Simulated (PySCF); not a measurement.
# C5H7F: the cost of one run

Computed with PySCF 2.14.0, with density-fitted response routines of our own, on a single molecule in the gas phase. Atoms count from 0, in the outputs and in this text.

### Step 1. The starting structure

13 atoms, charge 0, multiplicity 1; geometry from: GFN2-xTB. The atoms were then displaced at random by about 0.01 Å, so the start is not that level's minimum.

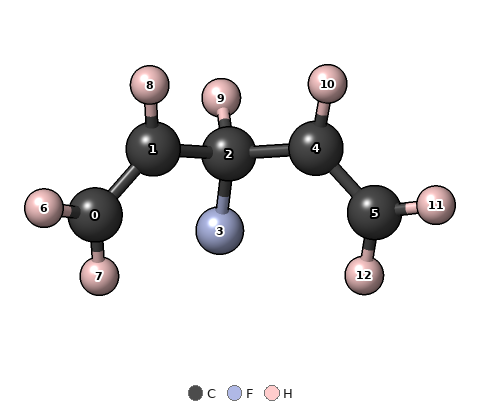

The starting geometry (carbon dark grey, fluorine light blue, hydrogen pink), atoms numbered; sticks join atoms by distance.

### Step 2. Optimising the geometry at PBE0-D3(BJ)/def2-SVP

Job settings and geometry (Å):

```
{"job": {"xc": "PBE0", "basis": "def2-SVP", "d3": "d3bj", "grid": 1, "shake": 0.01, "kind": "geom"}, "charge": 0, "multiplicity": 1}
C      2.163840    -0.069000    -0.394020
C      1.191970     0.403720     0.399410
C     -0.080510    -0.348880     0.727860
F      0.024530    -1.626470     0.230260
C     -1.262640     0.382690     0.192830
C     -2.046350    -0.056120    -0.759650
H      3.032770     0.533760    -0.617970
H      2.089790    -1.010280    -0.860810
H      1.255450     1.387940     0.885470
H     -0.150440    -0.458650     1.839750
H     -1.432960     1.347280     0.679280
H     -2.881110     0.505140    -1.104270
H     -1.898540    -1.008000    -1.228460
```

The run is started by

```sh
OMP_NUM_THREADS=1 python probes_run.py task.json out
```

One launch serves the whole session: the jobs run in the order shown.

**Question.** How long does this first job take on 1 thread of Arm Neoverse N1, shared host, and how much memory does it need?

About 50 s, with a peak of 0.51 GiB.
